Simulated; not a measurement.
**Single-point calculation of GeH3O**

The run: single-point calculation of GeH3O, multiplicity 2, SMILES [O][GeH3]. Method and program: CCSDTQ/STO-3G, UHF.

A bond length was changed on purpose from its optimised value. The run did not end well.

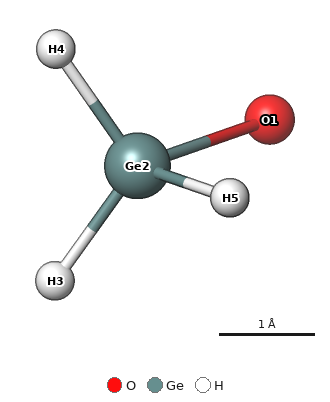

Figure 1. The input geometry (ball-and-stick view, seen at a tilt; atoms are numbered from 1 in the order of the input). Sticks mark near contacts. Bond lengths as drawn: Ge–H 1.54 Å and Ge–O 2.24 Å.

## The input
```yaml
crystal:
  periodic: [false, false, false]
  atoms:
    - {symbol: O, position_ang: [-1.822914, 0.537314, 0.985830]}
    - {symbol: Ge, position_ang: [0.072300, -0.056300, -0.056900]}
    - {symbol: H, position_ang: [-0.162200, -0.091200, -1.574700]}
    - {symbol: H, position_ang: [0.548000, -1.418100, 0.471500]}
    - {symbol: H, position_ang: [1.035700, 1.073400, 0.341400]}
basis:
  gaussian:
    orbitals: STO-3G
magnetization:
  spin_polarized: true
  initial_magnetization: 1
correlation:
  method: ccsdtq
  frozen_orbitals: {Ge: 9, H: 0, O: 1}
accuracy: high
scf:
  omitted_lower_state_checks: [cluster_reference, increment]
```

Launch command:
```bash
dft run run.yaml --threads 1 --pin off --max-ram 2610MiB --events-out events.jsonl --progress --plain --runs-dir runs
```

## The program's output
```
Functional definition: HF
  name "HF"
  exchange = exact_x
  correlation = 0
these checks for a lower state are left out or cut short: cluster_reference, increment
375 factors; integrals over basis functions are off by at most 2.6e-8 eV
mean field evaluation 1: about -57883.2522 eV, gradient 1.4e1 eV
mean field evaluation 2: about -57883.2631 eV, gradient 1.4e1 eV
mean field evaluation 4: about -57885.7527 eV, gradient 1.4e0 eV
mean field evaluation 8: about -57885.5102 eV, gradient 5.6e-1 eV
mean field evaluation 16: about -57886.1509 eV, gradient 5.7e-3 eV
mean field evaluation 32: about -57886.1505 eV, gradient 1.0e-1 eV
mean field evaluation 64: about -57886.1502 eV, gradient 2.1e-1 eV
mean field evaluation 96: about -57885.5332 eV, gradient 3.2e-1 eV
mean field evaluation 128: about -57885.5454 eV, gradient 3.4e-1 eV
mean field evaluation 160: about -57886.1509 eV, gradient 9.3e-4 eV
mean field -57886.15091160 eV, -2127.2768093591 hartree, gradient 2.1e-8 eV, S^2 1.172342; 9 other end points of the search recorded, 0 dependent functions left out
10 core orbitals not correlated: weight in the atoms' cores, before any rotation towards them, 1.000 or more for the frozen orbitals, at most 0.000 for the correlated occupied ones
reference -57886.15091160 eV, -2127.2768093591 hartree; 12, 11 occupied and 4, 5 virtual orbitals, 375 factors
second order -1.20175798 eV of doubles, -0.00000000 eV of singles
```

## What the run reported

- outcome: stopped at the time limit
- hardware: 1 thread of Arm Neoverse V1, 24 GiB of memory available, shared host
- wall time: 2.4 min
- peak memory: 0.89 GiB

The run was cut off by its time limit, so the output is incomplete.
